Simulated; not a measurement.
# The potential step between two gates: 2H-WTe2 bilayer, 2H (AA')

Two oppositely charged gates put a neutral stack in a displacement field D. The voltage between them is D/ε₀ times an electrical distance, shorter than the real one because the stack screens.

How it was computed: unnamed code, plane waves with PAW datasets (the program's set soft_2), PBE-D3(BJ); isolated slab, charged sheets 5 Å from the outer atoms behind model barriers, atoms held. Voltages count from the uncharged case.

| run | D/ε₀ (V/nm) | step in an electron's potential, upper less lower gate (eV) |
| --- | --- | --- |
| run 1 | −1.810 | −1.451 |
| run 2 | 0.000 | 0.000 |
| run 3 | 0.905 | 0.725 |
| run 4 | 1.810 | 1.451 |
| run 5 | 2.714 | 2.176 |
| run 6 | 3.619 | ? |

**Question.** What value belongs in the row marked “?”, and how far can the other rows tell?

A least-squares line through the 5 rows shown has slope 0.8017 and intercept −0.0001; no row lies more than 0.001 eV off it. The size of the slope, 0.802 nm, is the electrical distance; the sheets are 2.052 nm apart, and screening reaches beyond the outer atoms. At 3.619 it gives 0.8017 × 3.619 + (−0.0001) = 2.901 eV, beyond the rows fitted. Rounding and scatter of the rows alone allow about ±0.001 eV there.

The run itself gives 2.901 eV: a miss of 0.000 eV, or 0.0 % of the value. Screening stays linear to within 1 % over this range.

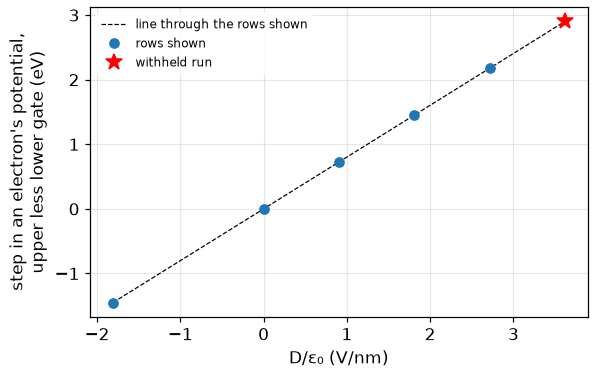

The fit and the withheld run.

Caveats: The gates are model sheets, not atoms. Spin-orbit coupling is left out, which changes the bands of elements this heavy.

Wall times in the study that this comes from, which may hold more runs than are used here (PBE-D3(BJ), Te2W, 6 atoms, cutoff 420 eV), all on 4 threads of Arm Neoverse V1, shared host:

| run | k-mesh | runs | wall time |
| --- | --- | --- | --- |
| cell relaxation | 12×12×1 | 1 | 78 s |
| SCF, bands and DOS | 24×24×1 | 3 | 2.1 to 2.4 min each |
| SCF and bands | 24×24×1 | 3 | 2.3 to 2.5 min each |
